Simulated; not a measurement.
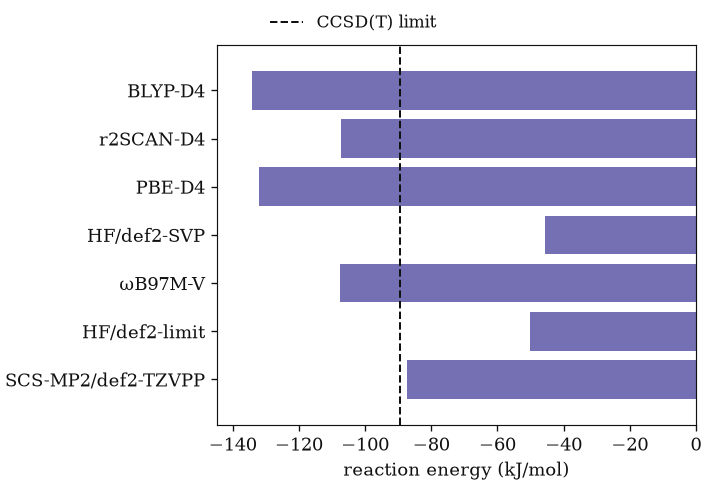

Electronic reaction energy of CH₅F₂GeN (C[NH][GeH]([F])[F]) + CH₃ ([CH3]) [doublet] → CH₄F₂GeN (C[NH][Ge]([F])[F]) [doublet] + CH₄ (C) (SMILES in brackets) at several levels (functionals in def2-TZVPP unless a basis is named), isolated molecules at PBE0-D4 triple-zeta geometries, minima by their frequencies, no zero-point or thermal terms. The line is frozen-core CCSD(T) at the basis limit (MP2 extrapolated from triple and quadruple zeta, plus CCSD(T) less MP2 in a smaller set). The distance of HF/def2-SVP and SCS-MP2/def2-TZVPP to the limit includes basis error.

What range do the values span, the line included?

Answer. From −134.1 kJ/mol (BLYP-D4) to −45.6 kJ/mol (HF/def2-SVP).

Give the values.

Answer.
```csv
level,kJ/mol,less CCSD(T) limit
BLYP-D4,−134.1,−44.6
r2SCAN-D4,−107.2,−17.6
PBE-D4,−132.1,−42.5
HF/def2-SVP,−45.6,43.9
ωB97M-V,−107.6,−18.1
HF/def2-limit,−50.2,39.4
SCS-MP2/def2-TZVPP,−87.5,2.1
CCSD(T) limit,−89.5,0.0
```

Known limits of this run: no scalar relativity up to krypton; outer-core shells are correlated without core-valence functions, which makes the correlated values less sure; one conformer of each flexible molecule.
